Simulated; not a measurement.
# Hg2Pd: one candidate structure, part 2 of 4

Aim: relax Hg2Pd from this start, CaCl2 type (Pnnm, No. 58), and see where it ends.

DFT PBE, scalar-relativistic, plane waves, PAW.

## Step 3: A loose first relaxation

The input, input.yaml:

```yaml
crystal:
  lattice:
    - [5.8042385776, 0.0, 0.0]
    - [0.0, 5.980970201, 0.0]
    - [0.0, 0.0, 3.9066990426]
  atoms:
    - { symbol: Hg, position: [0.225, 0.825, 0.5] }
    - { symbol: Hg, position: [0.725, 0.675, 0.0] }
    - { symbol: Hg, position: [0.775, 0.175, 0.5] }
    - { symbol: Hg, position: [0.275, 0.325, 0.0] }
    - { symbol: Pd, position: [0.5, 0.5, 0.5] }
    - { symbol: Pd, position: [0.0, 0.0, 0.0] }
basis:
  ecutwfc: 420
kpoints:
  mp_grid: { grid: [4, 4, 4] }
hamiltonian:
  xc: pbe
scf:
  occupations: { method: gaussian, width: 0.1 }
  lower_state_search: "off"
output:
  forces: true
  stress: true
  eigenvalues: true
relax:
  adjacent_minimum: "off"
  f_tol: 0.04
  max_steps: 70
  cell: { stress_tol: 0.4 }
```

Run with:

```
> dft run input.yaml --threads 1 --pin off --max-ram 2560MiB --backend cpu --events-out ev --progress --plain --runs-dir out
```

What it wrote:

```text
Warning: RAYON_NUM_THREADS=1 ignored (pool sized by the plan → 1); use --threads N
Engine: dft, aarch64-unknown-linux-gnu
Pseudopotentials: kind: paw
Pseudopotential: Hg, paw, valence charge 20, recommended cutoff 420 eV (normal), Hg.paw
Pseudopotential: Pd, paw, valence charge 18, recommended cutoff 420 eV (normal), Pd.paw
Functional definition: PBE
  parameter kappa = 0.804
  parameter beta = 0.06672455060314922
  exchange = pbe_x(kappa = kappa, mu = beta*pi^2/3)
  correlation = pbe_c(beta = beta)
Crystal: 6 atoms, lattice volume = 135.621 Å³
Basis set: ecut = 420 eV, 2629 PW (Γ), exchange–correlation on 80×80×54 points (8 copies of the dense FFT grid, shifted against one another)
Bands: 70, of which v1, the nominal top of the filled ones, is band 58 counted from 1 (57 counted from 0)
Symmetry: 8 space group operations
Space group: Pnnm (ITA 58), of the structure as read, at distance tolerance 5.1e-5 Å
k-points: 27 of 64
Non-local potential: Hg, projectors of the file, l = 0: 3, l = 1: 2, l = 2: 2, l = 3: 1
Non-local potential: Pd, projectors of the file, l = 0: 2, l = 1: 2, l = 2: 2, l = 3: 1
PAW form: soft (Blöchl's): semilocal exchange-correlation on the pseudo side does not see the compensation charge
PAW one-centre angular grid: Hg, 590 points (default); XC on 64 Gauss nodes
PAW one-centre angular grid: Pd, 590 points (default); XC on 64 Gauss nodes
Initial density: superposition of atomic densities (neutral atoms: chi_scale 0, normalization atom), corrected by the library's trained network
Initial wavefunctions: pseudopotential atomic-orbital guess
Functional: x = pbe(κ = 0.804, μ = 0.2195149727645171), c = pbe(β = 0.06672455060314922)
SCF iter   1: F=—  HF=-69197.927622 eV  |F-HF|=—  |Δ(HF+E_count)|=         —  Δρ=3.89e-3  dr2=1.48e-2  ethr=1.77e-3  ⟨swp⟩=5.8  Hψ=6756  notcnv=0  defer=41
preconditioner: auto → LDOS  [metal: Δε(μ)=0.042 eV  Ē_g=10.579 eV  σ=0.100 eV  W_gap=0.23  n_scr=42 (ndim 8)  ℏωp=26.3 eV  f_vac=0.056  D(μ)=3.68/eV (n_scr^D=30)  β→1.0]
SCF iter   2: F=—  HF=-69197.929565 eV  |F-HF|=—  |Δ(HF+E_count)|=   1.94e-3  Δρ=2.14e-3  dr2=5.03e-3  ethr=1.28e-5  ⟨swp⟩=2.0  Hψ=3271  notcnv=0  defer=48
SCF iter   3: F=—  HF=-69197.928170 eV  |F-HF|=—  |Δ(HF+E_count)|=   1.40e-3  Δρ=8.11e-4  dr2=9.42e-4  ethr=4.33e-6  ⟨swp⟩=2.0  Hψ=3146  notcnv=0  defer=48
SCF iter   4: F=—  HF=-69197.927991 eV  |F-HF|=—  |Δ(HF+E_count)|=   1.78e-4  Δρ=2.21e-4  dr2=5.15e-5  ethr=8.12e-7  ⟨swp⟩=2.0  Hψ=2618  notcnv=0  defer=48
SCF iter   5: F=—  HF=-69197.927924 eV  |F-HF|=—  |Δ(HF+E_count)|=   6.75e-5  Δρ=5.76e-5  dr2=5.78e-6  ethr=4.44e-8  ⟨swp⟩=2.0  Hψ=2762  notcnv=0  defer=48
SCF iter   6: F=-69197.927923 eV  HF=-69197.927923 eV  |F-HF|=3.91e-8  |Δ(HF+E_count)|=   4.44e-7  Δρ=1.01e-5  dr2=6.61e-8  ethr=8.62e-11  ⟨swp⟩=9.1  Hψ=9485  notcnv=0
SCF 1 converged in 6 iterations: F = -69197.927923 eV  dr2 = 6.61e-8
relax step   1: F+E_penalty+E_count = -69197.92792338 eV  Δ(F+E_penalty+E_count) = +0.000e0 eV  max|allowed force component| = 2.318e-1 eV/Å  Δτ_max = 0.0000 Å  P = +16.056 GPa  Ω = 135.621 Å³  (6 SCF iters, dr2 threshold 1.00e-7 eV, accepted)
Crystal: 6 atoms, lattice volume = 155.392 Å³
Basis set: ecut = 420 eV, 3021 PW (Γ), exchange–correlation on 80×80×54 points (8 copies of the dense FFT grid, shifted against one another)
Initial density: handed on by an earlier stage of this run
Initial wavefunctions: those handed on with the density
iter 1 solved again at ethr=3.05e-4 eV; its pass at ethr=3.10e-3 eV (dr2=3.54e-1 eV) is discarded
SCF iter   1: F=—  HF=-69199.104991 eV  |F-HF|=—  |Δ(HF+E_count)|=         —  Δρ=1.19e-2  dr2=3.56e-1  ethr=3.05e-4  ⟨swp⟩=1.9  Hψ=9002  notcnv=0
preconditioner: auto → LDOS  [metal: Δε(μ)=0.099 eV  Ē_g=9.824 eV  σ=0.100 eV  W_gap=0.49  n_scr=46 (ndim 8)  ℏωp=24.6 eV  f_vac=0.100  D(μ)=2.78/eV (n_scr^D=10)  β→1.0]
SCF iter   2: F=—  HF=-69199.054680 eV  |F-HF|=—  |Δ(HF+E_count)|=   5.03e-2  Δρ=8.64e-3  dr2=9.33e-2  ethr=3.05e-4  ⟨swp⟩=2.6  Hψ=3316  notcnv=0
SCF iter   3: F=—  HF=-69199.042396 eV  |F-HF|=—  |Δ(HF+E_count)|=   1.23e-2  Δρ=3.24e-3  dr2=1.94e-2  ethr=8.04e-5  ⟨swp⟩=2.0  Hψ=3683  notcnv=0  defer=128
SCF iter   4: F=—  HF=-69199.038910 eV  |F-HF|=—  |Δ(HF+E_count)|=   3.49e-3  Δρ=8.52e-4  dr2=1.54e-3  ethr=1.68e-5  ⟨swp⟩=2.0  Hψ=2036  notcnv=0  defer=128
SCF iter   5: F=—  HF=-69199.038722 eV  |F-HF|=—  |Δ(HF+E_count)|=   1.88e-4  Δρ=1.37e-4  dr2=2.37e-5  ethr=1.32e-6  ⟨swp⟩=2.0  Hψ=2058  notcnv=0  defer=128
SCF iter   6: F=—  HF=-69199.038582 eV  |F-HF|=—  |Δ(HF+E_count)|=   1.40e-4  Δρ=1.77e-5  dr2=4.56e-7  ethr=5.17e-10  ⟨swp⟩=7.1  Hψ=9913  notcnv=0
SCF iter   7: F=-69199.038582 eV  HF=-69199.038582 eV  |F-HF|=8.44e-9  |Δ(HF+E_count)|=   2.30e-7  Δρ=6.33e-6  dr2=7.36e-8  ethr=3.93e-10  ⟨swp⟩=2.6  Hψ=6459  notcnv=0
SCF 2 converged in 7 iterations: F = -69199.038582 eV  dr2 = 7.36e-8
relax step   2: F+E_penalty+E_count = -69199.03858196 eV  Δ(F+E_penalty+E_count) = -1.111e0 eV  max|allowed force component| = 1.399e-2 eV/Å  Δτ_max = 0.0161 Å  P = +3.537 GPa  Ω = 155.392 Å³  energy of the carried Pulay correction = -7.017e-3 eV  (7 SCF iters, dr2 threshold 6.00e-7 eV, accepted)
Crystal: 6 atoms, lattice volume = 162.957 Å³
Basis set: ecut = 420 eV, 3185 PW (Γ), exchange–correlation on 80×80×54 points (8 copies of the dense FFT grid, shifted against one another)
iter 1 solved again at ethr=4.94e-5 eV; its pass at ethr=3.10e-3 eV (dr2=5.73e-2 eV) is discarded
SCF iter   1: F=—  HF=-69199.185880 eV  |F-HF|=—  |Δ(HF+E_count)|=         —  Δρ=5.14e-3  dr2=5.76e-2  ethr=4.94e-5  ⟨swp⟩=2.0  Hψ=8001  notcnv=0
preconditioner: auto → LDOS  [metal: Δε(μ)=0.104 eV  Ē_g=9.537 eV  σ=0.100 eV  W_gap=0.48  n_scr=46 (ndim 8)  ℏωp=24.0 eV  f_vac=0.126  D(μ)=2.30/eV (n_scr^D=10)  β→1.0]
SCF iter   2: F=—  HF=-69199.182838 eV  |F-HF|=—  |Δ(HF+E_count)|=   3.04e-3  Δρ=4.63e-3  dr2=3.56e-2  ethr=4.94e-5  ⟨swp⟩=2.2  Hψ=2972  notcnv=0
SCF iter   3: F=—  HF=-69199.176684 eV  |F-HF|=—  |Δ(HF+E_count)|=   6.15e-3  Δρ=1.11e-3  dr2=2.41e-3  ethr=3.07e-5  ⟨swp⟩=2.0  Hψ=3172  notcnv=0
SCF iter   4: F=—  HF=-69199.176293 eV  |F-HF|=—  |Δ(HF+E_count)|=   3.92e-4  Δρ=1.74e-4  dr2=6.68e-5  ethr=2.08e-6  ⟨swp⟩=2.0  Hψ=2161  notcnv=0
SCF iter   5: F=—  HF=-69199.176093 eV  |F-HF|=—  |Δ(HF+E_count)|=   2.00e-4  Δρ=4.55e-5  dr2=2.05e-6  ethr=5.76e-8  ⟨swp⟩=2.0  Hψ=2660  notcnv=0
SCF iter   6: F=-69199.176094 eV  HF=-69199.176094 eV  |F-HF|=5.22e-8  |Δ(HF+E_count)|=   1.47e-6  Δρ=7.51e-6  dr2=4.72e-8  ethr=5.17e-10  ⟨swp⟩=7.7  Hψ=7757  notcnv=0
SCF 3 converged in 6 iterations: F = -69199.176094 eV  dr2 = 4.72e-8
relax step   3: F+E_penalty+E_count = -69199.17609403 eV  Δ(F+E_penalty+E_count) = -1.375e-1 eV  max|allowed force component| = 2.627e-2 eV/Å  Δτ_max = 0.0603 Å  P = +0.986 GPa  Ω = 162.957 Å³  energy of the carried Pulay correction = -9.458e-3 eV  (6 SCF iters, dr2 threshold 6.00e-7 eV, accepted)
[... from here on, the SCF cycles and remarks between the steps are left out ...]
relax step   4: F+E_penalty+E_count = -69199.24101438 eV  Δ(F+E_penalty+E_count) = -6.492e-2 eV  max|allowed force component| = 1.912e-2 eV/Å  Δτ_max = 0.1916 Å  P = -1.442 GPa  Ω = 170.356 Å³  energy of the carried Pulay correction = -1.173e-2 eV  (6 SCF iters, dr2 threshold 6.00e-7 eV, accepted)
relax step   5: F+E_penalty+E_count = -69199.27165061 eV  Δ(F+E_penalty+E_count) = -3.064e-2 eV  max|allowed force component| = 3.417e-3 eV/Å  Δτ_max = 0.0146 Å  P = -0.501 GPa  Ω = 166.645 Å³  energy of the carried Pulay correction = -1.060e-2 eV  (6 SCF iters, dr2 threshold 6.00e-7 eV, accepted)
relax step   6: F+E_penalty+E_count = -69199.28887490 eV  Δ(F+E_penalty+E_count) = -1.722e-2 eV  max|allowed force component| = 3.233e-3 eV/Å  Δτ_max = 0.0450 Å  P = +0.024 GPa  Ω = 162.532 Å³  energy of the carried Pulay correction = -9.324e-3 eV  (6 SCF iters, dr2 threshold 6.00e-7 eV, accepted)
relax step   7: F+E_penalty+E_count = -69199.34112994 eV  Δ(F+E_penalty+E_count) = -5.226e-2 eV  max|allowed force component| = 4.557e-3 eV/Å  Δτ_max = 0.0000 Å  P = +0.741 GPa  Ω = 162.532 Å³  stress off target by 1.01e0 GPa  SCF on the basis re-selected at this cell (its energy is not comparable with the rows above)  (7 SCF iters)
relax step   8: F+E_penalty+E_count = -69199.35328658 eV  Δ(F+E_penalty+E_count) = -1.216e-2 eV  max|allowed force component| = 2.535e-3 eV/Å  Δτ_max = 0.0125 Å  P = +0.057 GPa  Ω = 164.238 Å³  energy of the carried Pulay correction = -5.231e-4 eV  (6 SCF iters, dr2 threshold 6.00e-7 eV, accepted)
relax step   9: F+E_penalty+E_count = -69199.38509230 eV  Δ(F+E_penalty+E_count) = -3.181e-2 eV  max|allowed force component| = 3.960e-3 eV/Å  Δτ_max = 0.0273 Å  P = -0.329 GPa  Ω = 163.622 Å³  energy of the carried Pulay correction = -4.031e-4 eV  (9 SCF iters, accepted)
relax step  10: F+E_penalty+E_count = -69199.48283573 eV  Δ(F+E_penalty+E_count) = -9.774e-2 eV  max|allowed force component| = 8.025e-3 eV/Å  Δτ_max = 0.0394 Å  P = -0.039 GPa  Ω = 160.145 Å³  energy of the carried Pulay correction = +4.623e-4 eV  (6 SCF iters, dr2 threshold 6.00e-7 eV, accepted)
relax step  11: F+E_penalty+E_count = -69199.49050919 eV  Δ(F+E_penalty+E_count) = -7.673e-3 eV  max|allowed force component| = 3.184e-2 eV/Å  Δτ_max = 0.0404 Å  P = -0.038 GPa  Ω = 157.592 Å³  energy of the carried Pulay correction = +1.036e-3 eV  (7 SCF iters, dr2 threshold 6.00e-7 eV, accepted)
relax step  12: F+E_penalty+E_count = -69199.49223652 eV  Δ(F+E_penalty+E_count) = -1.727e-3 eV  max|allowed force component| = 1.056e-2 eV/Å  Δτ_max = 0.0438 Å  P = -0.057 GPa  Ω = 158.257 Å³  energy of the carried Pulay correction = +8.923e-4 eV  (8 SCF iters, accepted)
Basis set: ecut = 420 eV, 3091 PW (Γ), exchange–correlation on 96×96×48 points (8 copies of the dense FFT grid, shifted against one another)
iter 1 solved again at ethr=1.00e-7 eV; its pass at ethr=3.10e-3 eV (dr2=1.16e-4 eV) is discarded
SCF iter   1: F=—  HF=-69199.487884 eV  |F-HF|=—  |Δ(HF+E_count)|=         —  Δρ=3.86e-4  dr2=1.60e-5  ethr=1.00e-7  ⟨swp⟩=3.0  Hψ=11303  notcnv=0
preconditioner: auto → LDOS  [metal: Δε(μ)=0.024 eV  Ē_g=9.692 eV  σ=0.100 eV  W_gap=0.13  n_scr=42 (ndim 8)  ℏωp=24.3 eV  f_vac=0.135  D(μ)=4.27/eV (n_scr^D=30)  β→1.0]
SCF iter   2: F=—  HF=-69199.491271 eV  |F-HF|=—  |Δ(HF+E_count)|=   3.39e-3  Δρ=8.07e-5  dr2=1.02e-5  ethr=1.38e-8  ⟨swp⟩=2.0  Hψ=3357  notcnv=0
SCF iter   3: F=—  HF=-69199.491281 eV  |F-HF|=—  |Δ(HF+E_count)|=   1.06e-5  Δρ=2.95e-5  dr2=9.65e-7  ethr=8.77e-9  ⟨swp⟩=2.1  Hψ=3106  notcnv=0
SCF iter   4: F=—  HF=-69199.491283 eV  |F-HF|=—  |Δ(HF+E_count)|=   1.95e-6  Δρ=8.51e-6  dr2=1.56e-7  ethr=8.31e-10  ⟨swp⟩=2.0  Hψ=3357  notcnv=0
SCF iter   5: F=—  HF=-69199.491283 eV  |F-HF|=—  |Δ(HF+E_count)|=   6.16e-8  Δρ=4.46e-6  dr2=5.23e-8  ethr=1.35e-10  ⟨swp⟩=2.7  Hψ=2746  notcnv=0
SCF iter   6: F=-69199.491283 eV  HF=-69199.491283 eV  |F-HF|=1.86e-9  |Δ(HF+E_count)|=   3.31e-8  Δρ=1.02e-6  dr2=2.50e-9  ethr=3.31e-12  ⟨swp⟩=3.4  Hψ=6901  notcnv=0
SCF 13 converged in 6 iterations: F = -69199.491283 eV  dr2 = 2.50e-9
relax step  13: F+E_penalty+E_count = -69199.49128344 eV  Δ(F+E_penalty+E_count) = +9.531e-4 eV  max|allowed force component| = 1.074e-2 eV/Å  Δτ_max = 0.0000 Å  P = -0.057 GPa  Ω = 158.257 Å³  stress off target by 9.09e-2 GPa  SCF on the basis re-selected at this cell (its energy is not comparable with the rows above)  (6 SCF iters)
basis re-selected at this cell: Δ(F+E_penalty+E_count) = +9.531e-4 eV, ΔP = -0.000 GPa vs the last step (what re-selecting the basis moved, of the pressure what is left beyond the Pulay correction that the steps carried, after the strain that the cell walked since its last selection, with what the two solves' SCF thresholds leave and, on support functions, any second-order correction that the steps lacked; it is no measure of the basis error at this ecutwfc). The dense FFT grid was sized anew with the basis: this SCF ran on 48×48×24 points, the steps before it on 45×48×25, so part of this shift can come from that change (see relax.cell in the input reference). This SCF's stress stands 9.09e-2 GPa from its target on what of the cell is left free (relax.cell.stress_tol is 4.00e-1 GPa) and its largest allowed force component is 1.07e-2 eV/Å (relax.f_tol is 4.00e-2 eV/Å): within both
SCF converged after 6 iterations
Free energy (F): -69199.491283 eV
Harris-Foulkes:  -69199.491283 eV  (|F-HF|=1.86e-9)
Internal energy: -69199.469935 eV  (E = F + TS)
E sigma→0 (E₀):  -69199.480609 eV
Entropy (-TS):   -0.021348 eV (-3.558 meV/atom)
Fermi energy:    11.657008 eV
--- Per-component energies (eV) ---
  E_band       = -2352.329441
  E_kinetic    = 3445.826898
  E_local      = -17670.769800  (includes V_loc(G=0)·N_el)
  E_nonlocal   = 725.628055
  E_hartree    = 7524.917514
  E_xc         = -1217.796040
  E_vxc        = -1470.318238  (∫ρ·V_xc dr)
  E_paw        = -47281.987806  (= ΣΔE_a)
  E_vpaw       = -2432.540683  (= ΣTr[D̂ρ^β])
  E_aug_tail   = 0.004095  (compensation charges beyond the density's cutoff)
  E_ewald      = -14725.292851
  E_smearing   = -0.021348  (= −TS)
  E_closure    = 0.000000  (closes the sum)
  Σ components = -69199.491283   (vs F -69199.491283, Δ=0.00e0)
--- Forces (eV/Å), atoms counted from 1 ---
  atom   1  Hg     0.01073903    -0.00079954    -0.00000000
  atom   2  Hg     0.01073903     0.00079954    -0.00000000
  atom   3  Hg    -0.01073903     0.00079954     0.00000000
  atom   4  Hg    -0.01073903    -0.00079954     0.00000000
  atom   5  Pd     0.00000000     0.00000000     0.00000000
  atom   6  Pd    -0.00000000     0.00000000    -0.00000000
  max |Σ_I F_I| component: 1.73e-18 eV/Å
--- Stress (GPa, compression-positive) ---
       -0.032875      -0.000000       0.000000
       -0.000000      -0.048617       0.000000
        0.000000       0.000000      -0.090867
  P = ⅓ Tr σ = -0.0575 GPa (-0.575 kbar)
--- Band table (eV; the first three rows and the last of 27) ---
  k-point 0: bands = ["-102.9308", "-102.9307", "-102.9307", "-102.9307", "-72.3966", "-72.3965", "-51.3969", "-51.3967", "-51.3965", "-51.3952", "-51.3697", "-51.3694", "-51.3694", "-51.3691", "-51.3643", "-51.3635", "-51.3631", "-51.3624", "-38.1805", "-38.1797", "-38.1587", "-38.1580", "-38.0931", "-38.0929", "3.8938", "4.1997", "4.3661", "4.3700", "4.3939", "4.6284", "4.7204", "4.8714", "4.9068", "5.1087", "5.1204", "5.1273", "5.1511", "5.1541", "5.2745", "5.4305", "5.5004", "5.5080", "5.5493", "5.5714", "5.6353", "7.3093", "7.4240", "7.4648", "8.2394", "8.4562", "8.6005", "9.2321", "9.4723", "9.7378", "9.7518", "9.7709", "10.1896", "10.1916", "11.9313", "12.0388", "12.0990", "12.5003", "16.2893", "17.6686", "18.1177", "20.1509", "20.4016", "21.1166", "22.5097", "22.9229"]
  k-point 1: bands = ["-102.9305", "-102.9305", "-102.9305", "-102.9305", "-72.3955", "-72.3955", "-51.3960", "-51.3958", "-51.3956", "-51.3948", "-51.3798", "-51.3797", "-51.3796", "-51.3794", "-51.3633", "-51.3627", "-51.3625", "-51.3619", "-38.1788", "-38.1783", "-38.1570", "-38.1565", "-38.1124", "-38.1123", "4.4408", "4.7056", "4.7758", "4.7868", "4.7938", "4.7966", "4.8059", "5.0188", "5.0316", "5.0345", "5.0438", "5.0910", "5.1655", "5.1725", "5.1769", "5.1875", "5.1883", "5.2403", "5.2483", "5.4565", "5.6339", "7.5701", "7.6977", "8.0429", "8.9749", "9.1038", "9.2573", "9.2678", "9.3215", "9.6263", "9.7471", "9.9386", "10.1588", "10.1757", "12.6420", "12.9602", "13.7381", "13.8262", "15.6239", "16.8131", "17.8189", "18.0038", "18.8416", "19.1556", "19.4802", "19.5875"]
  k-point 2: bands = ["-102.9303", "-102.9303", "-102.9303", "-102.9303", "-72.3945", "-72.3945", "-51.3948", "-51.3948", "-51.3947", "-51.3947", "-51.3899", "-51.3899", "-51.3897", "-51.3897", "-51.3619", "-51.3619", "-51.3619", "-51.3619", "-38.1769", "-38.1769", "-38.1552", "-38.1552", "-38.1317", "-38.1317", "4.4818", "4.4818", "4.6716", "4.6716", "4.7840", "4.7840", "4.8406", "4.8406", "4.8953", "4.8953", "4.9608", "4.9608", "5.1520", "5.1520", "5.2249", "5.2249", "5.5296", "5.5296", "5.6586", "5.6586", "8.2114", "8.2114", "8.6522", "8.6522", "9.1293", "9.1293", "9.2352", "9.2352", "9.5819", "9.5819", "10.5106", "10.5106", "11.5586", "11.5586", "12.9215", "12.9215", "13.3383", "13.3383", "15.2967", "15.2967", "15.6592", "15.6592", "17.3596", "17.3596", "17.6314", "17.6314"]
  k-point 26: bands = ["-102.9303", "-102.9303", "-102.9303", "-102.9303", "-72.3945", "-72.3945", "-51.3948", "-51.3948", "-51.3948", "-51.3948", "-51.3899", "-51.3899", "-51.3896", "-51.3896", "-51.3619", "-51.3619", "-51.3618", "-51.3618", "-38.1769", "-38.1769", "-38.1552", "-38.1552", "-38.1317", "-38.1317", "4.3673", "4.3673", "4.5365", "4.5365", "4.7123", "4.7123", "4.7678", "4.7678", "4.8685", "4.8685", "4.9508", "4.9508", "5.3730", "5.3730", "5.4088", "5.4088", "5.6560", "5.6560", "5.7125", "5.7125", "8.1959", "8.1959", "8.9151", "8.9151", "8.9689", "8.9689", "9.3557", "9.3557", "9.5622", "9.5622", "10.6524", "10.6524", "11.3921", "11.3921", "11.9040", "11.9040", "12.2089", "12.2089", "17.2832", "17.2832", "17.6996", "17.6996", "17.7214", "17.7214", "17.8477", "17.8477"]
--- Relaxed structure (11 steps of the walk, 11 accepted, 2 SCFs on fresh bases) ---
  F+E_penalty+E_count = -69199.49128344 eV   max|allowed force component| = 1.074e-2 eV/Å   (the final SCF, on the basis selected at the relaxed cell)
  cell:  # Å, volume = 158.2571 Å³
    - [6.97391843113596, -6.03772198913138e-32, -2.6707400870842407e-32]
    - [-6.221562883076556e-32, 7.094155866316756, 1.6324985613774972e-18]
    - [-1.7976135201457757e-32, 1.0663287648069208e-18, 3.1987885947390557]
  atoms:
    - { symbol: Hg, position: [0.2258907744335175, 0.769300715284365, 0.5000000000000001] }
    - { symbol: Hg, position: [0.7258907744335175, 0.7306992847156353, 4.73359976514448e-18] }
    - { symbol: Hg, position: [0.7741092255664821, 0.23069928471563478, 0.5000000000000001] }
    - { symbol: Hg, position: [0.2741092255664825, 0.2693007152843653, -4.73359976514448e-18] }
    - { symbol: Pd, position: [0.49999999999999994, 0.5000000000000001, 0.5000000000000001] }
    - { symbol: Pd, position: [1.5939831581438087e-18, 3.746356217305249e-19, -7.073769497877583e-35] }
```

It took 4 min on 1 thread of Arm Neoverse V1, shared host; peak memory 0.54 GiB.

The steps of the relaxation:

| step | E - E(step 1) (eV/cell) | largest force component (eV/Å) | pressure (GPa) | volume (Å³) |
| --- | --- | --- | --- | --- |
| 1 | 0.0000 | 0.2318 | 16.06 | 135.62 |
| 2 | -1.1107 | 0.0140 | 3.54 | 155.39 |
| 3 | -1.2482 | 0.0263 | 0.99 | 162.96 |
| 4 | -1.3131 | 0.0191 | -1.44 | 170.36 |
| 5 | -1.3437 | 0.0034 | -0.50 | 166.64 |
| 6 | -1.3610 | 0.0032 | 0.02 | 162.53 |
| 7 | -1.4132 | 0.0046 | 0.74 | 162.53 |
| 8 | -1.4254 | 0.0025 | 0.06 | 164.24 |
| 9 | -1.4572 | 0.0040 | -0.33 | 163.62 |
| 10 | -1.5549 | 0.0080 | -0.04 | 160.14 |
| 11 | -1.5626 | 0.0318 | -0.04 | 157.59 |
| 12 | -1.5643 | 0.0106 | -0.06 | 158.26 |
| 13 | -1.5634 | 0.0107 | -0.06 | 158.26 |

Step 1 is the start. Steps 7, 13 each repeat the geometry before them on a plane-wave basis chosen anew, so the energy can jump there without any move.

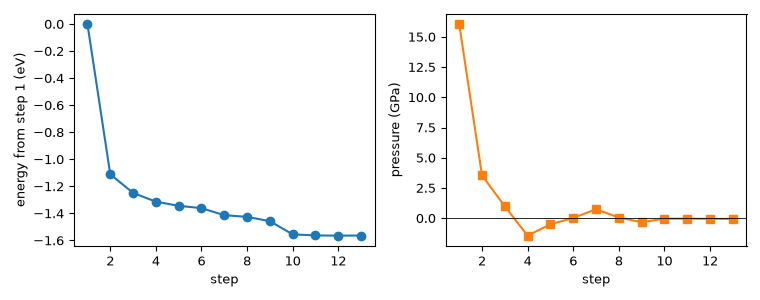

Energy and pressure along the relaxation.

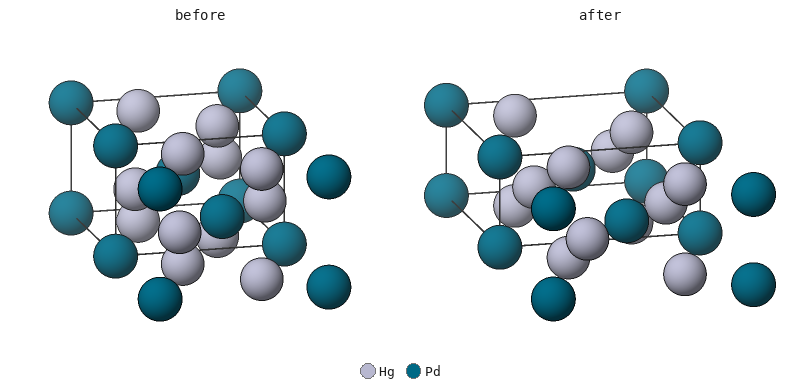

Before and after, at one scale.

|  | before | after | change |
| --- | --- | --- | --- |
| a (Å) | 5.804 | 6.974 | +20.2 % |
| b (Å) | 5.981 | 7.094 | +18.6 % |
| c (Å) | 3.907 | 3.199 | -18.1 % |
| volume (Å³/atom) | 22.60 | 26.38 | +16.7 % |
| shortest distance (Å) | 2.515 | 2.703 | +7.5 % |
| space group (0.01 Å) | Pnnm | Pnnm | same |

The run keeps the 8 symmetry operations of the start, so it could not have lowered the symmetry.

(Part 2 of 4 ends here.)
